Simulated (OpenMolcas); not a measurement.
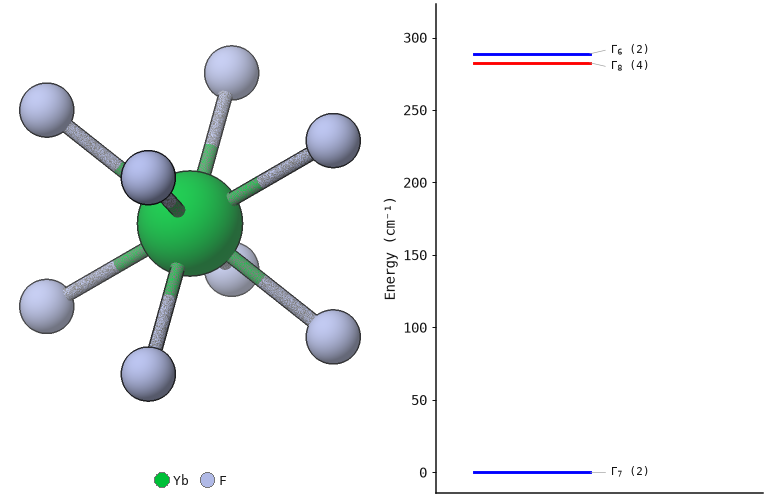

Yb³⁺ (4f¹³) as a dopant in CaF₂, a cluster with its 8 nearest F⁻ at 2.422 Å (cube) embedded in model potentials and point charges; the geometry was set, not optimised, and its levels. Labels give the representation in O, Td, D4 or D3 as the site allows (double group for half-integer spin) where it could be assigned and, in brackets, the degeneracy; spin-free states, where drawn, share the zero of the spin-orbit levels. Computed with OpenMolcas: state-averaged CASSCF, active space 13 electrons in the shell 4f, basis ANO-RCC-VDZP on all atoms, DKH2 scalar Hamiltonian, spin-orbit coupling by RASSI with atomic mean-field integrals.

Describe the ground state and the low levels.

The ground level is Γ₇, a Kramers doublet, 100 % from states of spin multiplicity 2. Its principal g values are 3.45, 3.45 and 3.45, isotropic. The next level lies at 283 cm⁻¹ (Γ₈). The lowest J multiplet spreads over 289 cm⁻¹. The active orbitals hold 100 % metal character (Löwdin), and the Mulliken charge of the metal is +2.55.

Limits of the model: the geometry is set by hand, with no relaxation and no charge compensation.

Run time: the OpenMolcas run behind this (21 atoms in its input) took 28 s of wall time on one thread of Arm Neoverse V1. The command was `OMP_NUM_THREADS=1 MOLCAS_MEM=2457 MOLCAS_PROJECT=a pymolcas a.inp > a.log`. The host was shared, so the time is rough.
